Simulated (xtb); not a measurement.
**C2H9B2FSi (SMILES FBCBC[SiH3]) at GFN2-xTB**

Wanted: an optimisation with harmonic vibrations of C2H9B2FSi. 

The results are computed with xtb 6.7.1.

2 further runs of the same task are left out: 2 set aside as unsound or not needed.

## 1. Starting point

The species is C2H9B2FSi (15 atoms), meant as a singlet with charge 0. As SMILES, `FBCBC[SiH3]`. All atoms were displaced at random from a relaxed shape. The run starts from this shape.

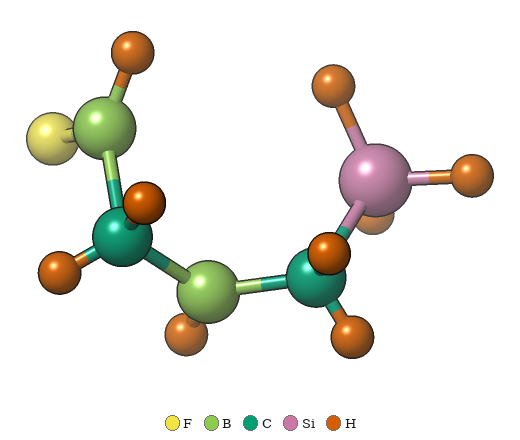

The structure, seen from a chosen angle (fluorine yellow, boron green, carbon teal, silicon pink, hydrogen orange).

## 2. An optimisation with harmonic vibrations at GFN2-xTB

Contents of struc.tmol:

```
$coord
     -3.149417559301      4.608758559044      0.874281791558  f
     -2.425104432993      2.466243770727      2.114962581420  b
     -3.341867267833     -0.432652796233      0.680792733658  c
     -1.318631992503     -0.650746088276     -1.668325811865  b
      1.138559990087     -2.198431784345     -1.269083373515  c
      3.894309803106      0.065195551300     -0.519315636308  si
     -1.260957551179      2.758697785774      3.877075500850  h
     -5.078204322923     -0.107166368528      0.018349240670  h
     -3.021105155439     -1.643721577722      2.275286945833  h
     -1.822036134842      0.127877766853     -3.233756036243  h
      1.087877535425     -3.695472820273      0.311691426996  h
      1.519245317893     -3.279808661900     -2.677760815856  h
      3.604066767625      1.476877658179      1.741684980023  h
      5.987389356003     -1.529827784191     -0.275144123746  h
      4.296934851219      1.898305481232     -2.706352372122  h
$end
```

Command:

```sh
$ xtb struc.tmol --chrg 0 --ohess vtight --gfn 2 > run.log 2> xtb.err
```

The program printed:

```text
* xtb version 6.7.1
   ID    Z sym.   atoms
    1    9 f      1
    2    5 b      2, 4
    3    6 c      3, 5
    4   14 si     6
    5    1 h      7-15

           -------------------------------------------------
          |                Calculation Setup                |
           -------------------------------------------------

          program call               : xtb struc.tmol --chrg 0 --ohess vtight --gfn 2
          coordinate file            : struc.tmol
          omp threads                :                     1

           -------------------------------------------------
          |                 G F N 2 - x T B                 |
           -------------------------------------------------

      * Hamiltonian:
        H0-scaling (s, p, d)           1.850000    2.230000    2.230000
        zeta-weighting                 0.500000
      * Dispersion:
        s8                             2.700000
        a1                             0.520000
        a2                             5.000000
        s9                             5.000000
      * Repulsion:
        kExp                           1.500000    1.000000
        rExp                           1.000000
      * Coulomb:
        alpha                          2.000000
        third order                    shell-resolved
        anisotropic                    true
        a3                             3.000000
        a5                             4.000000
        cn-shift                       1.200000
        cn-exp                         4.000000
        max-rad                        5.000000

          ...................................................
          :                      SETUP                      :
          :.................................................:
          :  # basis functions                  39          :
          :  # atomic orbitals                  38          :
          :  # shells                           22          :
          :  # electrons                        34          :
          :  max. iterations                   250          :
          :  Hamiltonian                  GFN2-xTB          :
          :  restarted?                      false          :
          :  GBSA solvation                  false          :
          :  PC potential                    false          :
          :  electronic temp.          300.0000000     K    :
          :  accuracy                    1.0000000          :
          :  -> integral cutoff          0.2500000E+02      :
          :  -> integral neglect         0.1000000E-07      :
          :  -> SCF convergence          0.1000000E-05 Eh   :
          :  -> wf. convergence          0.1000000E-03 e    :
          :  Broyden damping             0.4000000          :
          :  net charge                          0          :
          :  unpaired electrons                  0          :
          ...................................................

 iter      E             dE          RMSdq      gap      omega  full diag
   1    -17.6120007 -0.176120E+02  0.863E+00    5.27       0.0  T
   2    -17.9257549 -0.313754E+00  0.594E+00    2.39       1.0  T
   3    -17.9727416 -0.469866E-01  0.335E+00    4.01       1.0  T
[... 10 lines of this table left out ...]
  14    -18.0172925 -0.141572E-09  0.182E-04    3.46     142.0  T

   *** convergence criteria satisfied after 14 iterations ***

         #    Occupation            Energy/Eh            Energy/eV
      -------------------------------------------------------------
         1        2.0000           -0.7961884             -21.6654
       ...           ...                  ...                  ...
        11        2.0000           -0.4538186             -12.3490
        12        2.0000           -0.4371837             -11.8964
        13        2.0000           -0.4291019             -11.6765
[... 8 lines of this table left out ...]
        22                         -0.1583820              -4.3098
       ...                                ...                  ...
        38                          1.0624898              28.9118
      -------------------------------------------------------------
                  HL-Gap            0.1270057 Eh            3.4560 eV
             Fermi-level           -0.3214652 Eh           -8.7475 eV

 SCC (total)                   0 d,  0 h,  0 min,  0.022 sec
 SCC setup                      ...        0 min,  0.000 sec (  0.737%)
 Dispersion                     ...        0 min,  0.000 sec (  0.506%)
 classical contributions        ...        0 min,  0.000 sec (  0.181%)
 integral evaluation            ...        0 min,  0.003 sec ( 11.885%)
 iterations                     ...        0 min,  0.012 sec ( 53.030%)
 molecular gradient             ...        0 min,  0.007 sec ( 32.764%)
 printout                       ...        0 min,  0.000 sec (  0.801%)

[... 3 lines left out ...]
         :: total energy             -17.753349417769 Eh    ::
[... 39 lines left out ...]
          :   energy convergence         0.1000000E-06 Eh   :
          :   grad. convergence          0.2000000E-03 Eh/α :
[... 26 lines left out ...]
 * total energy  :   -17.7533494 Eh     change       -0.3639080E-09 Eh
[... 16 lines left out ...]
 * total energy  :   -17.8238238 Eh     change       -0.7047439E-01 Eh
[... 16 lines left out ...]
 * total energy  :   -17.8332878 Eh     change       -0.9463986E-02 Eh
[... 16 lines left out ...]
 * total energy  :   -17.8336164 Eh     change       -0.3285626E-03 Eh
[... 16 lines left out ...]
 * total energy  :   -17.8337284 Eh     change       -0.1120383E-03 Eh
[... 16 lines left out ...]
 * total energy  :   -17.8338916 Eh     change       -0.1631895E-03 Eh
[... 17 lines left out ...]
 * total energy  :   -17.8338984 Eh     change       -0.6864889E-05 Eh
[... 17 lines left out ...]
 * total energy  :   -17.8339018 Eh     change       -0.3397845E-05 Eh
[... 15 lines left out ...]
 * total energy  :   -17.8339030 Eh     change       -0.1155502E-05 Eh
[... 15 lines left out ...]
 * total energy  :   -17.8339041 Eh     change       -0.1102250E-05 Eh
[... 16 lines left out ...]
 * total energy  :   -17.8339053 Eh     change       -0.1152234E-05 Eh
[... 17 lines left out ...]
 * total energy  :   -17.8339066 Eh     change       -0.1378018E-05 Eh
[... 16 lines left out ...]
 * total energy  :   -17.8339076 Eh     change       -0.9952335E-06 Eh
[... 15 lines left out ...]
 * total energy  :   -17.8339084 Eh     change       -0.7503595E-06 Eh
[... 16 lines left out ...]
 * total energy  :   -17.8339090 Eh     change       -0.6172766E-06 Eh
[... 15 lines left out ...]
 * total energy  :   -17.8339096 Eh     change       -0.5829935E-06 Eh
[... 15 lines left out ...]
 * total energy  :   -17.8339104 Eh     change       -0.8185548E-06 Eh
[... 16 lines left out ...]
 * total energy  :   -17.8339118 Eh     change       -0.1376898E-05 Eh
[... 17 lines left out ...]
 * total energy  :   -17.8339136 Eh     change       -0.1800373E-05 Eh
[... 17 lines left out ...]
 * total energy  :   -17.8339152 Eh     change       -0.1583455E-05 Eh
[... 27 lines left out ...]
 * total energy  :   -17.8339163 Eh     change       -0.1103042E-05 Eh
[... 15 lines left out ...]
 * total energy  :   -17.8339168 Eh     change       -0.5076629E-06 Eh
[... 15 lines left out ...]
 * total energy  :   -17.8339174 Eh     change       -0.6163229E-06 Eh
[... 15 lines left out ...]
 * total energy  :   -17.8339176 Eh     change       -0.1695734E-06 Eh
[... 15 lines left out ...]
 * total energy  :   -17.8339177 Eh     change       -0.1849228E-06 Eh
[... 15 lines left out ...]
 * total energy  :   -17.8339178 Eh     change       -0.8067663E-07 Eh
[... 4 lines left out ...]
   *** GEOMETRY OPTIMIZATION CONVERGED AFTER 26 ITERATIONS ***
[... 2 lines left out ...]
 total energy gain   :        -0.0805684 Eh      -50.5574 kcal/mol
[... 15 lines left out ...]
 final structure:
[... 42 lines left out ...]
          |                Final Singlepoint                |
[... 18 lines left out ...]
          :  -> SCF convergence          0.1000000E-05 Eh   :
          :  -> wf. convergence          0.1000000E-03 e    :
[... 10 lines left out ...]
   *** convergence criteria satisfied after 3 iterations ***
[... 28 lines left out ...]
         :: total energy             -17.833917820035 Eh    ::
[... 88 lines left out ...]
molecular dipole:
[... 36 lines left out ...]
 * 6 distinct bonds (by element types)

   Z      Z             #   av. dist./Å        max./Å        min./Å
   1 H    5 B           2     1.1748367     1.1764461     1.1732272
   1 H    6 C           4     1.0896729     1.0903479     1.0882272
   5 B    6 C           3     1.5679892     1.5855625     1.5501595
   5 B    9 F           1     1.3209307     1.3209307     1.3209307
   1 H   14 Si          3     1.4654114     1.4679312     1.4639350
   6 C   14 Si          1     1.9151629     1.9151629     1.9151629

           -------------------------------------------------
          |               Frequency Printout                |
           -------------------------------------------------
 projected vibrational frequencies (cm⁻¹)
eigval :       -0.00    -0.00    -0.00    -0.00     0.00     0.00
Molecule has no symmetry elements
It seems to be the C1 point group
eigval :       17.97    49.99    94.06   122.97   175.92   243.52
eigval :      322.32   398.78   507.99   532.11   658.90   681.76
eigval :      753.17   759.33   783.18   787.50   793.08   830.05
eigval :      863.75   945.78   997.92  1007.03  1054.91  1080.53
eigval :     1081.34  1135.54  1191.11  1282.32  1462.25  1472.14
eigval :     2230.69  2261.00  2267.18  2588.68  2618.80  2978.40
eigval :     2986.10  2987.21  3011.18
 reduced masses (amu)
   1: 20.92   2: 19.01   3: 13.03   4: 14.45   5: 13.77   6: 16.11   7: 14.92   8: 13.09
   9:  3.32  10: 12.67  11:  9.59  12:  9.11  13:  8.00  14:  9.49  15:  2.67  16:  3.58
  17:  7.59  18:  9.49  19:  5.41  20:  5.25  21:  4.49  22:  2.39  23:  3.00  24:  6.14
  25:  7.42  26:  4.46  27:  5.96  28:  4.38  29:  5.06  30:  4.66  31:  3.10  32:  3.94
  33:  7.63  34: 10.60  35:  2.41  36:  2.19  37:  1.92  38:  2.03  39:  1.58  40:  1.78
  41:  1.80  42:  1.99  43:  1.53  44:  1.72  45:  1.78
 IR intensities (km·mol⁻¹)
   1:  0.01   2:  0.17   3:  0.80   4:  0.10   5:  0.07   6:  0.10   7:  0.57   8:  0.35
   9:  0.00  10:  0.88  11:  0.50  12:  0.23  13:  1.07  14:  6.40  15: 42.45  16: 37.10
  17:  8.69  18: 10.74  19: 11.87  20: 39.45  21:325.21  22:161.21  23:327.04  24: 57.95
  25: 38.72  26: 94.71  27: 38.02  28:163.80  29: 14.05  30: 80.39  31:122.41  32:149.57
  33:390.63  34:298.13  35:  0.78  36:  2.43  37:354.18  38:381.66  39:175.87  40:144.96
  41:145.00  42: 44.58  43: 20.10  44: 20.18  45: 45.08
 Raman intensities (Ä⁴*amu⁻¹)
   1:  0.00   2:  0.00   3:  0.00   4:  0.00   5:  0.00   6:  0.00   7:  0.00   8:  0.00
   9:  0.00  10:  0.00  11:  0.00  12:  0.00  13:  0.00  14:  0.00  15:  0.00  16:  0.00
  17:  0.00  18:  0.00  19:  0.00  20:  0.00  21:  0.00  22:  0.00  23:  0.00  24:  0.00
  25:  0.00  26:  0.00  27:  0.00  28:  0.00  29:  0.00  30:  0.00  31:  0.00  32:  0.00
  33:  0.00  34:  0.00  35:  0.00  36:  0.00  37:  0.00  38:  0.00  39:  0.00  40:  0.00
  41:  0.00  42:  0.00  43:  0.00  44:  0.00  45:  0.00
 output can be read by thermo (or use thermo option).
 writing <g98.out> molden fake output.
 recommended (thermochemical) frequency scaling factor: 1.0
           -------------------------------------------------
          |             Thermodynamic Functions             |
           -------------------------------------------------

c1  symmetry found (for desy threshold:  0.10E+00) used in thermo

          ...................................................
          :                      SETUP                      :
          :.................................................:
          :  # frequencies                          39      :
          :  # imaginary freq.                       0      :
          :  linear?                             false      :
          :  only rotor calc.                    false      :
          :  symmetry                               c1      :
          :  rotational number                       1      :
          :  scaling factor                  1.0000000      :
          :  rotor cutoff                   50.0000000 cm⁻¹ :
          :  imag. cutoff                  -20.0000000 cm⁻¹ :
          :.................................................:

    mode    ω/cm⁻¹     T·S(HO)/kcal·mol⁻¹    T·S(FR)/kcal·mol⁻¹   T·S(vib)
   ------------------------------------------------------------------------
       1     17.97    -2.04130 (  1.64%)    -1.35874 ( 98.36%)    -1.36995
       2     49.99    -1.43640 ( 49.98%)    -1.05626 ( 50.02%)    -1.24627
       3     94.06    -1.06552 ( 92.61%)    -0.86917 (  7.39%)    -1.05100
       4    122.97    -0.91029 ( 97.34%)    -0.78982 (  2.66%)    -0.90708
       5    175.92    -0.70701 ( 99.35%)    -0.68379 (  0.65%)    -0.70686
       6    243.52    -0.52981 ( 99.82%)    -0.58747 (  0.18%)    -0.52991
   ------------------------------------------------------------------------

   temp. (K)  partition function   enthalpy   heat capacity  entropy
                                   cal/mol     cal/K/mol   cal/K/mol   J/K/mol
 298.15  VIB  0.204E+04             4061.368     24.735     25.821
         ROT  0.321E+06              888.752      2.981     28.175
         INT  0.655E+09             4950.121     27.716     53.996
         TR   0.994E+27             1481.254      4.968     39.753
         TOT                        6431.3746    32.6842    93.7488   392.2451

       T/K    H(0)-H(T)+PV         H(T)/Eh          T*S/Eh         G(T)/Eh
   ------------------------------------------------------------------------
    298.15    0.102490E-01    0.115082E+00    0.445431E-01    0.705391E-01
   ------------------------------------------------------------------------

         :::::::::::::::::::::::::::::::::::::::::::::::::::::
         ::                  THERMODYNAMIC                  ::
         :::::::::::::::::::::::::::::::::::::::::::::::::::::
         :: total free energy         -17.763378703417 Eh   ::
         ::.................................................::
         :: total energy              -17.833917820037 Eh   ::
         :: zero point energy           0.104833163503 Eh   ::
         :: G(RRHO) w/o ZPVE           -0.034294046884 Eh   ::
         :: G(RRHO) contrib.            0.070539116619 Eh   ::
         :::::::::::::::::::::::::::::::::::::::::::::::::::::

optimized geometry written to: xtbopt.tmol

           -------------------------------------------------
          | TOTAL ENERGY              -17.833917820037 Eh   |
          | TOTAL ENTHALPY            -17.718835608653 Eh   |
          | TOTAL FREE ENERGY         -17.763378703417 Eh   |
          | GRADIENT NORM               0.000069809231 Eh/α |
          | HOMO-LUMO GAP               4.056752920043 eV   |
           -------------------------------------------------

------------------------------------------------------------------------
------------------------------------------------------------------------
 total:
 * wall-time:     0 d,  0 h,  0 min,  1.173 sec
 *  cpu-time:     0 d,  0 h,  0 min,  1.173 sec
 * ratio c/w:     1.000 speedup
 SCF:
 * wall-time:     0 d,  0 h,  0 min,  0.022 sec
 *  cpu-time:     0 d,  0 h,  0 min,  0.022 sec
 * ratio c/w:     0.999 speedup
 ANC optimizer:
 * wall-time:     0 d,  0 h,  0 min,  0.259 sec
 *  cpu-time:     0 d,  0 h,  0 min,  0.259 sec
 * ratio c/w:     1.000 speedup
 analytical hessian:
 * wall-time:     0 d,  0 h,  0 min,  0.875 sec
 *  cpu-time:     0 d,  0 h,  0 min,  0.875 sec
 * ratio c/w:     1.000 speedup
```

Standard error:

```text
normal termination of xtb
```

Run time: 1.2 s. Hardware: 1 thread of Intel Xeon Platinum 8259CL at 2.50GHz (Skylake/Cascade Lake), shared host.

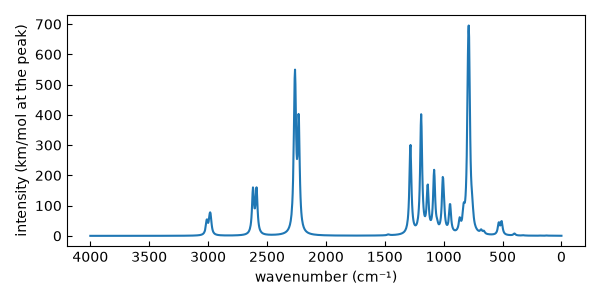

Harmonic infrared spectrum, unscaled, lines broadened by 10 cm⁻¹.

## 3. Outcome

Level: GFN2-xTB.

```
                      quantity          value
       total energy at the end   -17.83392 Eh
                 dipole moment         1.74 D
                   HOMO energy      -10.75 eV
                   LUMO energy       -6.69 eV
                 HOMO–LUMO gap        4.06 eV
             dispersion energy  -24.24 kJ/mol
mean polarisability (D4 model)     80.0 bohr³
    lowest harmonic wavenumber        18 cm⁻¹
   highest harmonic wavenumber      3011 cm⁻¹
             zero-point energy   275.2 kJ/mol
```

In words: At the final geometry: Bond lengths: F1–B2 1.321 Å, B2–C3 1.568 Å, C3–B4 1.586 Å, B4–C5 1.550 Å, C5–Si6 1.915 Å, B2–H7 1.176 Å, C3–H8 1.090 Å, C3–H9 1.088 Å, B4–H10 1.173 Å, C5–H11 1.090 Å, C5–H12 1.090 Å, Si6–H13 1.464 Å, Si6–H14 1.468 Å, Si6–H15 1.464 Å. Some angles: F1–B2–C3 119.5°, B2–C3–B4 108.1°, C3–B4–C5 121.0°, B4–C5–Si6 108.5°, F1–B2–H7 115.5°, C3–B2–H7 125.1°, B2–C3–H8 108.7°, B2–C3–H9 110.7°, B4–C3–H8 108.5°, B4–C3–H9 111.9°. All 39 modes are real, though the softest (18 cm⁻¹) is within numerical noise. Mulliken charges run from -0.27 on F1 to +0.46 on Si6.
